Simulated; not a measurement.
**CH₆AlO₂ (doublet): density, localisation and related maps**

Input file:

```
crystal:
  periodic: [false, false, false]
  atoms:
    - { symbol: Al, position_ang: [-0.239186, 0.328317, -0.146851] }
    - { symbol: H, position_ang: [-0.141778, 0.589348, 2.599991] }
    - { symbol: C, position_ang: [1.617139, 0.037376, -0.718362] }
    - { symbol: H, position_ang: [1.792272, -1.039232, -0.888253] }
    - { symbol: H, position_ang: [1.791404, 0.560413, -1.673772] }
    - { symbol: H, position_ang: [2.346875, 0.403038, 0.018724] }
    - { symbol: O, position_ang: [-1.371006, -0.777537, -0.867777] }
    - { symbol: H, position_ang: [-2.313135, -0.576945, -0.906255] }
    - { symbol: O, position_ang: [0.24045, -0.23145, 2.144387] }
    - { symbol: H, position_ang: [-0.043436, -0.941228, 2.757968] }
magnetization:
  spin_polarized: true
  initial_magnetization: 1
basis:
  gaussian: { orbitals: def2-SVP }
hamiltonian:
  xc: pbe0
  dispersion: d4
relax:
  f_tol: 0.03
  max_steps: 50
output:
  orbitals: {}
```

Run with:

```sh
dft run input.yaml --threads 4 --pin off --max-ram 5120MiB --backend cpu --events-out ev --progress --plain --runs-dir out
```

The fields are those of the run's last geometry, not of the input's.

All numbers below come from UKS PBE0-D4/def2-SVP.

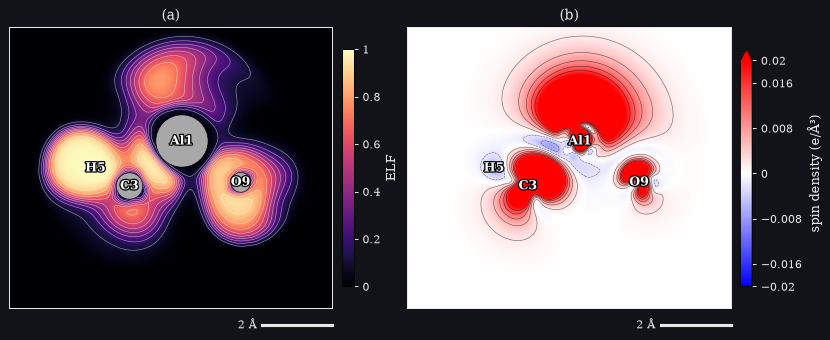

Figure 1. (a) ELF; (b) spin density (α minus β) on the plane of atoms C3, Al1 and O9. Grey discs cover the atomic cores in the ELF map.

Q: Interpret the plot.

A: The plane passes through Al, C, H and O nuclei.
C–Al (1.97 Å): the ELF peaks at about 0.95 between the atoms, as expected for a shared but strongly polarised pair.
Al–O (2.05 Å): the ELF peaks at about 0.90 in the valence shell of O, 0.6 Å from its nucleus, and is about 0.45 at the midpoint.
C–H (1.10 Å): the ELF climbs to about 1 towards the hydrogen, as it does in any bond to H: an ordinary covalent bond to hydrogen.
The ELF also peaks beside O9, away from the bonds: non-bonding electrons, paired or unpaired.
The unpaired spin (1 electron) lies mostly on Al1 (about 0.8) and C3 (about 0.1), in electrons by Hirshfeld's partition.

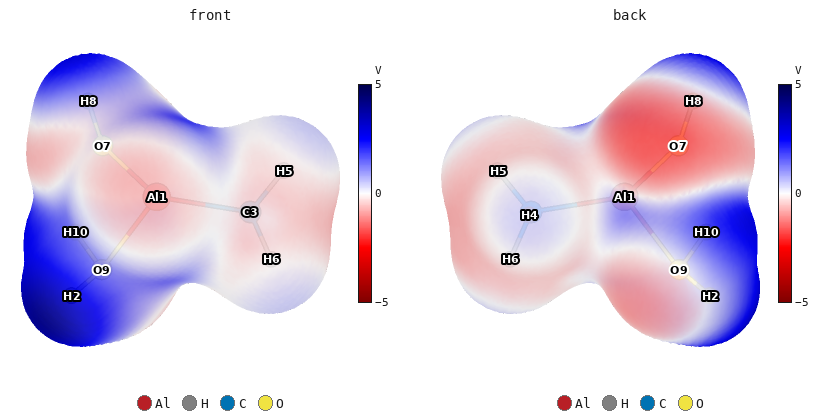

Figure 2. The electrostatic potential painted on the density surface at 0.004 e/bohr³, seen from the front and from behind; red is negative and blue positive.

Q: Where is the surface potential most negative and most positive?

A: The most negative region (about −1.7 V, or −39 kcal/mol for a unit charge) lies over O7, the most positive (about +4.1 V, or +95 kcal/mol for a unit charge) over H2. O7 is a likely acceptor of a hydrogen bond.

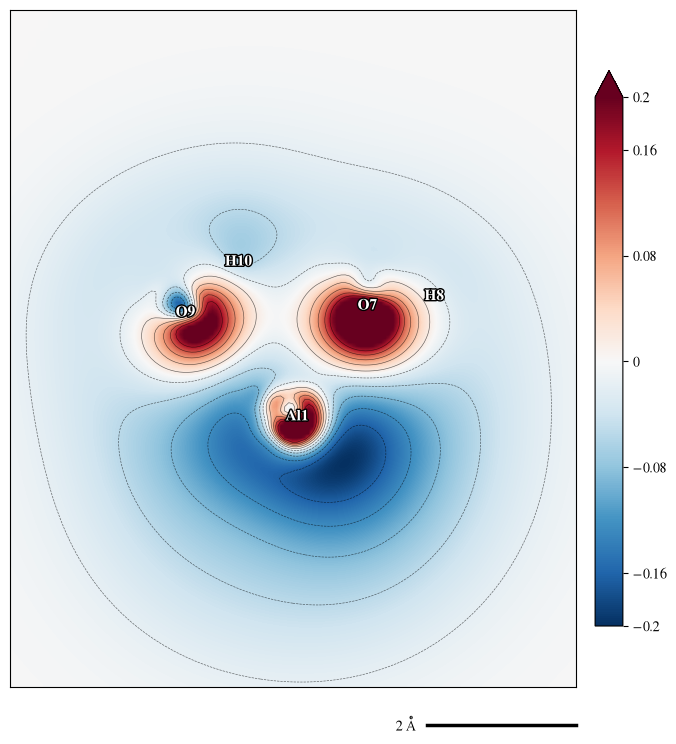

Figure 3. The LUMO (β) on the plane of atoms Al1, O9 and H10 (values in Å⁻³ᐟ²; the overall sign is arbitrary).

Q: What is the character of this orbital?

A: It lies mainly on Al1 (about 70 %) and C3 (about 10 %). Its energy is −1.11 eV.

The PBE0-D4/def2-SVP relaxation behind this (10 atoms in its input) needed 25 s of wall time on 4 threads of Arm Neoverse V1, with a peak memory of 0.23 GiB. The host was shared with other jobs. The program was a development build.
